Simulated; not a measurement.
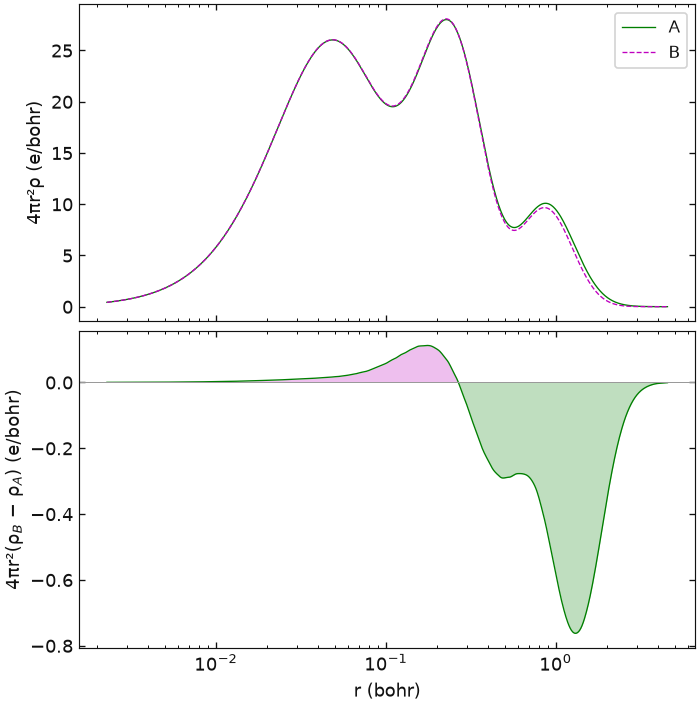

Two charge states of titanium were computed: Ti³⁺ in [Ar] 3d1 (high spin); Ti⁴⁺ in [Ar]. Theory: non-relativistic Kohn-Sham, SCAN, spin-polarised, spherical densities, point nucleus (computed with the in-house radial solver).

The plot shows both radial densities and the radial density of run B less that of run A; on the logarithmic r axis, areas aren't charges.

> Assign A and B and describe the change of the density.

A is Ti³⁺ in [Ar] 3d1 (high spin); B is Ti⁴⁺ in [Ar]. B holds hardly more charge than A anywhere and 1.0 electrons fewer where it is negative (most at r = 1.3 bohr), a net change of −1. The energy of B less that of A is 43.1 eV.

Of two timed runs behind this, the shorter took 0.11 s of wall time and the longer 0.12 s, on one thread (processor not recorded).
